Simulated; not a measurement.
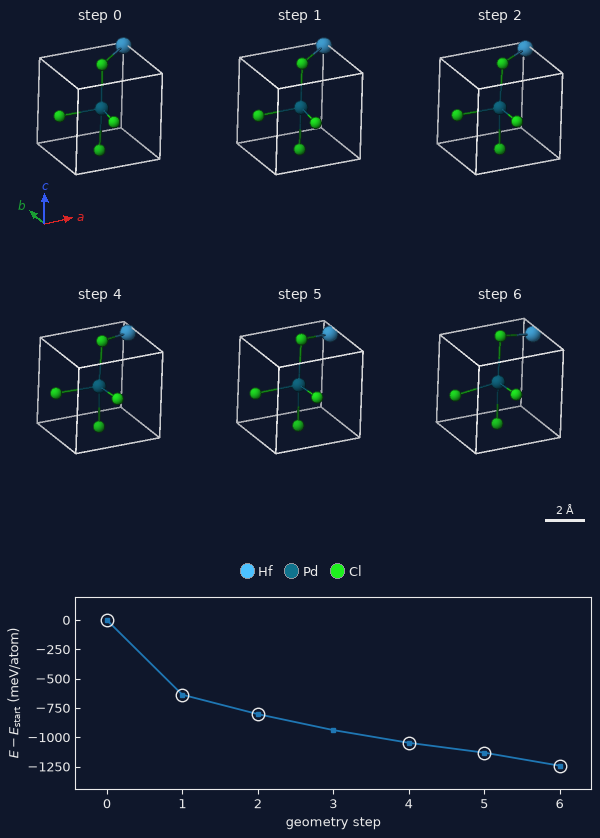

Frames of a relaxation of crystalline HfPdCl$_{3}$ (built on the cubic perovskite type) (coarse preliminary run), marked on the history of the run. Style: ball-and-stick. Shown: the cell of the calculation, from a free direction.

Level of theory: DFT r2SCAN, scalar-relativistic, plane waves, PAW. (plane-wave cutoff 500 eV; k-point mesh 6 × 6 × 6; occupations gaussian; smearing width 0.1 eV; no spin polarisation; cell and atoms relaxed; force threshold 0.015 eV/Å; at most 120 steps)

Q: Describe the path.

A: The run was cut off at its time limit before the relaxation converged, so the last structure is only a point on the way. The energy falls by 1242 meV per atom in 6 geometry steps. The largest force component goes from 17 to 0.83 eV/Å. Pressure: 12.85 GPa at the start and 3.43 GPa at the end. The atom that moves furthest relative to the cell is the Hf atom (1.00 Å along [0 −3 −1]). Largest moves by element: Hf 1.00 Å, Pd 0.42 Å, Cl 0.39 Å. The drawn cell changes as follows: a 4.879 → 4.878 Å (0.0 %), b 4.781 → 4.756 Å (−0.5 %), c 4.852 → 4.951 Å (+2.0 %), α 90.7° → 90.1°, β 88.3° → 87.0°, γ 89.9° → 91.0°; the volume changes by +1.4 %. Among the contacts that change: Cl–Hf 3.461 → 4.587 Å, Cl–Hf 3.571 → 4.656 Å, Cl–Hf 3.477 → 4.322 Å, Cl–Hf 3.212 → 2.396 Å. New near contacts form, among them: Cl–Pd (2.99 → 2.43 Å). Among the angles between lasting bonds that change: Hf–Cl–Hf 94.5° → 134.7°, Cl–Hf–Cl 94.5° → 134.7°, Cl–Hf–Cl 96.5° → 131.8°. The space group stays P1 (No. 1). From step 0 to 1: a Cl atom moves most (0.19 Å), volume +0.4 %, energy −637 meV per atom. From step 1 to 2: the Hf atom moves most (0.19 Å), volume −1.7 %, energy −165 meV per atom. From step 2 to 4: the Hf atom moves most (0.39 Å), volume −1.1 %, energy −245 meV per atom. From step 4 to 5: the Hf atom moves most (0.19 Å), volume +1.3 %, energy −84.1 meV per atom. From step 5 to 6: the Hf atom moves most (0.20 Å), volume +2.5 %, energy −111 meV per atom.

Run time: the r2SCAN cell relaxation behind this (5 atoms in its input) was stopped at its time limit after 19 min of wall time on one thread of Arm Neoverse V1, with a peak memory of 0.87 GiB. Launch command: `dft run input.yaml --threads 1 --pin off --max-ram 2560MiB --backend cpu --events-out ev --progress --plain --runs-dir out`. The host was shared with other jobs. The program was a development build.
